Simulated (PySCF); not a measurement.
## Single-point calculation of SiF3

System: SiF3, multiplicity 2.
Method: UKS LDA/def2-SVP (PySCF 2.14.0).

The geometry comes from this level: LDA/def2-SVP.

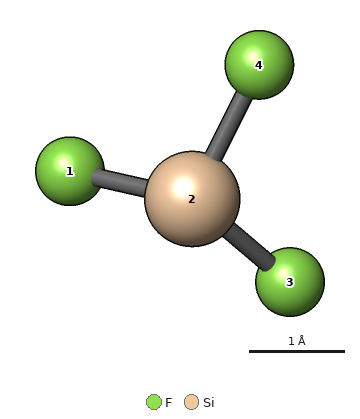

Figure 1. The input geometry (ball-and-stick view, seen at a tilt; atoms are numbered from 1 in the order of the input).

**Results in brief**

| quantity | value |
| --- | --- |
| outcome | converged |
| total energy | −15939.2570 eV |
| ⟨S²⟩ | 0.751 |
| SCF solution under orbital rotations | stable |
| hardware | 2 threads of Intel Xeon @ 2.50GHz (Skylake/Cascade Lake), 189 GiB of memory available, shared host |
| wall time | 97 s (CPU time 3.2 min) |
| peak memory | 0.69 GiB |

**The input**
```python
import json, numpy as np
from pyscf import gto, scf, dft, mp, cc, lib
mol = gto.M(atom="""
F      1.516508    -0.208526    -0.230869
Si     0.033967    -0.009209     0.358917
F     -0.568326     1.333619    -0.288549
F     -0.862573    -1.238827    -0.159933
""", basis='def2-SVP', charge=0, spin=1, verbose=3, max_memory=4000)
def mean_field(mol):
    mf = dft.UKS(mol, xc='lda,pw').density_fit()
    mf.grids.level = 4
    mf.conv_tol = 1e-9; mf.chkfile = None; mf.max_cycle = 100
    return mf
last = {}
def solved(mol):
    mf = mean_field(mol); mf.kernel(last.get('dm'))
    if not mf.converged: mf = mf.newton().run(mf.mo_coeff, mf.mo_occ).undo_soscf()
    for _ in range(2 if mol.verbose or not last else 0):   # follow an internal instability downhill
        mo, _, stable, _ = mf.stability(return_status=True)
        if stable: break
        mf.kernel(mf.make_rdm1(mo, mf.mo_occ))
        if not mf.converged: mf = mf.newton().run(mf.mo_coeff, mf.mo_occ).undo_soscf()
    assert mf.converged
    last['dm'] = mf.make_rdm1()
    return mf
out = {}
def energy(mol, gradient=False):
    mf = out['mf'] = solved(mol)
    e = mf.e_tot
    out.update(e=e, ref=mf.e_tot)
    if not gradient: return e
    return e, mf.nuc_grad_method().kernel()
print('Total energy: %.8f Eh' % energy(mol))
mf = out.pop('mf')
out['s2'] = mf.spin_square()[0]
out['dipole'] = mf.dip_moment(unit='Debye').tolist()
h = mf.Hessian().kernel()
for i in range(mol.natm): h[i, i] -= h[i].sum(0)   # sum_rule: a rigid shift costs nothing (the analytic Hessian lacks the grid's response)
d = np.random.default_rng(1).normal(size=(mol.natm, 3)); d *= 0.01 / np.linalg.norm(d); x = mol.atom_coords()   # check against two gradients
dg = (energy(mol.set_geom_(x + d, 'bohr', inplace=False).set(verbose=0), True)[1] - energy(mol.set_geom_(x - d, 'bohr', inplace=False).set(verbose=0), True)[1]) / 2; dg -= dg.mean(0)
off = np.linalg.norm(np.einsum('ijab,jb->ia', h, d) - dg) / np.linalg.norm(dg); print('Hessian against finite differences: %.4f' % off); assert off < 0.04
energy(mol.set(verbose=0)); out.pop('mf')
from pyscf.hessian import thermo
w = thermo.harmonic_analysis(mol, h, imaginary_freq=False)['freq_wavenumber']
print('Vibrations: ' + ' '.join('%.2f' % v for v in w) + ' cm-1, zero-point energy %.6f eV' % (w[w > 0].sum() / 2 / 8065.544))
out['hessian'] = h.transpose(0, 2, 1, 3).reshape(3 * mol.natm, -1).tolist()
out['x'] = mol.atom_coords(unit='angstrom').tolist()
json.dump(out, open('result.json', 'w'))
```

Run as:
```bash
OMP_NUM_THREADS=2 python input.py
```

**Log**
```
WARN: HOMO -0.205441036479871 >= LUMO -0.205441036479871
converged SCF energy = -585.756889055308  <S^2> = 0.75072705  2S+1 = 2.0007269
<class 'pyscf.df.df_jk.DFUKS'> wavefunction is stable in the internal stability analysis
Total energy: -585.75688906 Eh
Dipole moment(X, Y, Z, Debye):  0.01154,  0.05716,  1.16710
Hessian against finite differences: 0.0008
Vibrations: 263.48 263.76 373.96 816.79 961.86 961.91 cm-1, zero-point energy 0.225761 eV
```
